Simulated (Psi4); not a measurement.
# Geometry relaxation, with input and output: SiCl (part 1 of 3)

The run: geometry relaxation of SiCl, multiplicity 2, SMILES [Si]Cl. Method and program: B3LYP/def2-SVPD, UKS (Psi4 1.11).

The geometry comes from this level: PBE0-D4/def2-TZVP.

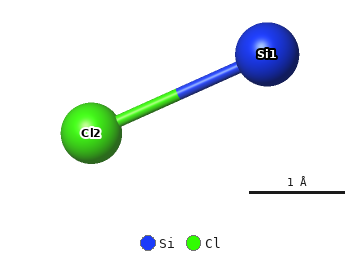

*The input geometry (ball-and-stick view, seen at an oblique angle; atoms are numbered from 1 in the order of the input).*

The input (input.in)
```
memory 1600 mb

molecule molecule1 {
  0 2
  Si     0.881810    -0.293660     0.452120
  Cl    -0.881810     0.293660    -0.452120
  symmetry c1
}

set basis def2-SVPD
set reference uks

optimize('b3lyp')
```

Hardware: 1 thread of Intel Xeon (Granite Rapids), 64 GiB of memory available, shared host.

Run as:
```bash
psi4 input.in input.out -n 1
```

Log
```
Psi4 1.11 release

gradient() will perform analytic gradient computation.

   => Loading Basis Set <=

    Name: DEF2-SVPD
    Role: ORBITAL
    Keyword: BASIS

         ---------------------------------------------------------
                                   SCF
                              UKS Reference
                        1 Threads,   1525 MiB Core
         ---------------------------------------------------------

  ==> Geometry <==

    Molecular point group: c1
    Full point group: C_inf_v

    Geometry (in Angstrom), charge = 0, multiplicity = 2:

       Center              X                  Y                   Z               Mass
    ------------   -----------------  -----------------  -----------------  -----------------
         SI           0.000000000000     0.000000000000     1.148361670165    27.976926534650
         CL          -0.000000000000    -0.000000000000    -0.918749905053    34.968852682000

  Running in c1 symmetry.

  Rotational constants: A = ************  B =      0.25384  C =      0.25384 [cm^-1]
  Rotational constants: A = ************  B =   7609.82360  C =   7609.82360 [MHz]
  Nuclear repulsion =   60.927613994992669

  Charge       = 0
  Multiplicity = 2
  Electrons    = 31
  Nalpha       = 16
  Nbeta        = 15

  ==> Algorithm <==

  SCF Algorithm Type is DF.
  DIIS enabled.
  MOM disabled.
  Fractional occupation disabled.
  Guess Type is SAD.
  Energy threshold   = 1.00e-08
  Density threshold  = 1.00e-08
  Integral threshold = 1.00e-12

  ==> Primary Basis <==

  Basis Set: DEF2-SVPD
    Blend: DEF2-SVPD
    Number of shells: 21
    Number of basis functions: 51
    Number of Cartesian functions: 55
    Spherical Harmonics?: true
    Max angular momentum: 2

  ==> DFT Potential <==

   => LibXC <=

    Version 7.1.2

   => Composite Functional: B3LYP <=

    B3LYP Hyb-GGA Exchange-Correlation Functional

    Deriv               =              1
    GGA                 =           TRUE
    Meta                =          FALSE

    Exchange Hybrid     =           TRUE
    MP2 Hybrid          =          FALSE

   => Exchange Functionals <=

    0.0800   Slater exchange
    0.7200         Becke 88

   => Exact (HF) Exchange <=

    0.2000               HF

   => Correlation Functionals <=

    0.1900   Vosko, Wilk & Nusair (VWN5_RPA)
    0.8100   Lee, Yang & Parr

   => LibXC Density Thresholds  <==

    XC_HYB_GGA_XC_B3LYP:  1.00E-15

   => Molecular Quadrature <=

    Radial Scheme          =       TREUTLER
    Pruning Scheme         =           NONE
    Nuclear Scheme         =       TREUTLER

    Blocking Scheme        =         OCTREE
    BS radius alpha        =              1
    Pruning alpha          =              1
    Radial Points          =             75
    Spherical Points       =            302
    Total Points           =          43242
    Total Blocks           =            413
    Max Points             =            255
    Max Functions          =             50
    Weights Tolerance      =       1.00E-15

   => Loading Basis Set <=

    Name: (DEF2-SVPD AUX)
    Role: JKFIT
    Keyword: DF_BASIS_SCF

  ==> Integral Setup <==

  DFHelper Memory: AOs need 0.006 GiB; user supplied 1.061 GiB.
  SCF_SUBTYPE=INCORE selected. In-core MEM_DF algorithm will be used.
  Using in-core AOs.

  ==> MemDFJK: Density-Fitted J/K Matrices <==

    J tasked:                   Yes
    K tasked:                   Yes
    wK tasked:                   No
    Memory [MiB]:              1086
    Algorithm:                 Core
    Schwarz Cutoff:           1E-12
    Mask sparsity (%):       0.3845
    Fitting Condition:        1E-10

   => Auxiliary Basis Set <=

  Basis Set: (DEF2-SVPD AUX)
    Blend: DEF2-UNIVERSAL-JKFIT
    Number of shells: 76
    Number of basis functions: 256
    Number of Cartesian functions: 310
    Spherical Harmonics?: true
    Max angular momentum: 4

  Cached 100.0% of DFT collocation blocks in 0.057 [GiB].

  Minimum eigenvalue in the overlap matrix is 6.7422637420E-03.
  Reciprocal condition number of the overlap matrix is 1.5358951299E-03.
    Using symmetric orthogonalization.

  ==> Pre-Iterations <==

  SCF Guess: Superposition of Atomic Densities via on-the-fly atomic UHF (no occupation information).

   -------------------------
    Irrep   Nso     Nmo
   -------------------------
     A         51      51
   -------------------------
    Total      51      51
   -------------------------

  ==> Iterations <==

                           Total Energy        Delta E     RMS |[F,P]|

   @DF-UKS iter SAD:  -749.19461065049632   -7.49195e+02   0.00000e+00
   @DF-UKS iter   1:  -749.44055600622301   -2.45945e-01   4.26707e-03 DIIS/ADIIS
   @DF-UKS iter   2:  -749.43761136340765    2.94464e-03   4.39125e-03 DIIS/ADIIS
   @DF-UKS iter   3:  -749.46494039278309   -2.73290e-02   9.16876e-04 DIIS/ADIIS
   @DF-UKS iter   4:  -749.46655655771053   -1.61616e-03   1.69080e-04 DIIS/ADIIS
   @DF-UKS iter   5:  -749.46660974246038   -5.31847e-05   3.92549e-05 DIIS
   @DF-UKS iter   6:  -749.46661369096239   -3.94850e-06   4.87763e-06 DIIS
   @DF-UKS iter   7:  -749.46661383424839   -1.43286e-07   1.14458e-06 DIIS
   @DF-UKS iter   8:  -749.46661384231027   -8.06187e-09   3.10265e-07 DIIS
   @DF-UKS iter   9:  -749.46661384296237   -6.52108e-10   5.71451e-08 DIIS
   @DF-UKS iter  10:  -749.46661384297727   -1.48930e-11   1.07533e-08 DIIS
   @DF-UKS iter  11:  -749.46661384297897   -1.70530e-12   4.26383e-09 DIIS
  Energy and wave function converged.

  ==> Post-Iterations <==

   Electrons on quadrature grid:
      Nalpha   =   15.9999997238 ; deviation = -2.762e-07
      Nbeta    =   14.9999996362 ; deviation = -3.638e-07
      Ntotal   =   30.9999993600 ; deviation = -6.400e-07

   @Spin Contamination Metric:   4.773016594E-03
   @S^2 Expected:                7.500000000E-01
   @S^2 Observed:                7.547730166E-01
   @S   Expected:                5.000000000E-01
   @S   Observed:                5.000000000E-01

    Orbital Energies [Eh]
    ---------------------

    Alpha Occupied:

       1A   -101.525780     2A    -66.166633     3A     -9.478936
       4A     -7.243856     5A     -7.240860     6A     -7.239601
       7A     -5.331646     8A     -3.695548     9A     -3.691953
      10A     -3.691377    11A     -0.843858    12A     -0.497940
      13A     -0.361844    14A     -0.360529    15A     -0.335983
      16A     -0.180860

    Alpha Virtual:

      17A     -0.117499    18A     -0.012194    19A      0.024749
      20A      0.072507    21A      0.078936    22A      0.080617
      23A      0.088865    24A      0.091048    25A      0.117416
      26A      0.131823    27A      0.134060    28A      0.205369
      29A      0.239245    30A      0.239823    31A      0.272547
      32A      0.274237    33A      0.286597    34A      0.395025
      35A      0.462314    36A      0.466672    37A      0.541716
      38A      0.545812    39A      0.585462    40A      0.596181
      41A      0.600336    42A      0.684313    43A      0.788557
      44A      0.945072    45A      0.945152    46A      0.968607
      47A      0.969281    48A      1.058075    49A      1.061871
      50A      1.087711    51A      1.441319

    Beta Occupied:

       1A   -101.525208     2A    -66.163539     3A     -9.478404
       4A     -7.243612     5A     -7.240639     6A     -7.237641
       7A     -5.328318     8A     -3.693800     9A     -3.689691
      10A     -3.680894    11A     -0.840251    12A     -0.480642
      13A     -0.359556    14A     -0.349948    15A     -0.318050

    Beta Virtual:

      16A     -0.108735    17A     -0.077793    18A     -0.005000
      19A      0.027930    20A      0.073846    21A      0.079119
      22A      0.083845    23A      0.102890    24A      0.104142
      25A      0.119376    26A      0.134654    27A      0.146607
      28A      0.209115    29A      0.242158    30A      0.242746
      31A      0.275220    32A      0.285207    33A      0.290351
      34A      0.403299    35A      0.471200    36A      0.494292
      37A      0.576810    38A      0.578126    39A      0.590786
      40A      0.601883    41A      0.623720    42A      0.694638
      43A      0.790374    44A      0.948748    45A      0.948752
      46A      0.969422    47A      0.977853    48A      1.058304
      49A      1.066263    50A      1.091435    51A      1.443808

    Final Occupation by Irrep:
              A
    DOCC [    15 ]
    SOCC [     1 ]
    NA   [    16 ]
    NB   [    15 ]

  @DF-UKS Final Energy:  -749.46661384297897

   => Energetics <=

    Nuclear Repulsion Energy =             60.9276139949926687
    One-Electron Energy =               -1157.1322054542429214
    Two-Electron Energy =                 386.2905566400474413
    DFT Exchange-Correlation Energy =     -39.5525790237761186
    Empirical Dispersion Energy =           0.0000000000000000
    VV10 Nonlocal Energy =                  0.0000000000000000
    Total Energy =                       -749.4666138429788589

  UHF NO Occupations:
  HONO-2 :   14  A 1.9998670
  HONO-1 :   15  A 1.9978473
  HONO-0 :   16  A 1.0000000
  LUNO+0 :   17  A 0.0021527
  LUNO+1 :   18  A 0.0001330
  LUNO+2 :   19  A 0.0000570
  LUNO+3 :   20  A 0.0000396

Computation Completed

Properties will be evaluated at   0.000000,   0.000000,   0.000000 [a0]

Properties computed using the SCF density matrix

 Multipole Moments:

 ------------------------------------------------------------------------------------
     Multipole            Electronic (a.u.)      Nuclear  (a.u.)        Total (a.u.)
 ------------------------------------------------------------------------------------

 L = 1.  Multiply by 2.5417464519 to convert [e a0] to [Debye]
 Dipole X            :         -0.0000000            0.0000000           -0.0000000
 Dipole Y            :          0.0000000            0.0000000            0.0000000
 Dipole Z            :         -0.5243320            0.8660898            0.3417578
 Magnitude           :                                                    0.3417578

 ------------------------------------------------------------------------------------

	total time  =          1 seconds =       0.02 minutes

         ------------------------------------------------------------
                                   SCF GRAD
         ------------------------------------------------------------

  ==> Geometry <==

    Molecular point group: c1
    Full point group: C_inf_v

    Geometry (in Angstrom), charge = 0, multiplicity = 2:

       Center              X                  Y                   Z               Mass
    ------------   -----------------  -----------------  -----------------  -----------------
         SI           0.000000000000     0.000000000000     1.148361670165    27.976926534650
         CL          -0.000000000000    -0.000000000000    -0.918749905053    34.968852682000

  Nuclear repulsion =   60.927613994992669

  ==> Basis Set <==

  Basis Set: DEF2-SVPD
    Blend: DEF2-SVPD
    Number of shells: 21
    Number of basis functions: 51
    Number of Cartesian functions: 55
    Spherical Harmonics?: true
    Max angular momentum: 2

  ==> DFJKGrad: Density-Fitted SCF Gradients <==

    Gradient:                    1
    J tasked:                  Yes
    K tasked:                  Yes
    wK tasked:                  No
    Integrals threads:           1
    Memory [MiB]:             1144
    Schwarz Cutoff:          1E-12
    Fitting Condition:       1E-10

   => Auxiliary Basis Set <=

  Basis Set: (DEF2-SVPD AUX)
    Blend: DEF2-UNIVERSAL-JKFIT
    Number of shells: 76
    Number of basis functions: 256
    Number of Cartesian functions: 310
    Spherical Harmonics?: true
    Max angular momentum: 4

   => Molecular Quadrature <=

    Radial Scheme          =       TREUTLER
    Pruning Scheme         =           NONE
    Nuclear Scheme         =       TREUTLER

    Blocking Scheme        =         OCTREE
    BS radius alpha        =              1
    Pruning alpha          =              1
    Radial Points          =             75
    Spherical Points       =            302
    Total Points           =          43242
    Total Blocks           =            413
    Max Points             =            255
    Max Functions          =             50
    Weights Tolerance      =       1.00E-15

  -Total Gradient:
     Atom            X                  Y                   Z
    ------   -----------------  -----------------  -----------------
       1       -0.000000000012     0.000000000003    -0.015751281980
       2        0.000000000012    -0.000000000003     0.015787577936

	total time  =          0 seconds =       0.00 minutes

    			-----------------------------------------

    			 OPTKING 3.0: for geometry optimizations

    			        with contributions from

    			-----------------------------------------

	                            ===> Fragment 1 <==

	 Z (Atomic Numbers)          Masses                          Geom
	      14.000000            27.976927          0.00000000  0.00000000  2.17008905
	      17.000000            34.968853         -0.00000000 -0.00000000 -1.73618570

	 - Coordinate -           - BOHR/RAD -       - ANG/DEG -
	 R(1,2)           =         3.906275           2.067112

	        --- Internal Coordinate Step in ANG or DEG, aJ/ANG or AJ/DEG ---
	-------------------------------------------------------------------------------
	           Coordinate      Previous         Force          Change          New
	           ----------      --------        ------          ------        ------
	               R(1,2)       2.06711        0.12992        0.02980       2.09691
	-------------------------------------------------------------------------------

	                                 ==> Convergence Check <==

	Measures of convergence in internal coordinates in au.

	Criteria marked as inactive (o), active & met (*), and active & unmet ( ).
```

Cost: the Psi4 run behind this (2 atoms in its input) took 6.6 s of wall time on one thread of Intel Xeon 6975P-C (Granite Rapids). The machine was shared with other jobs, which can slow a run.
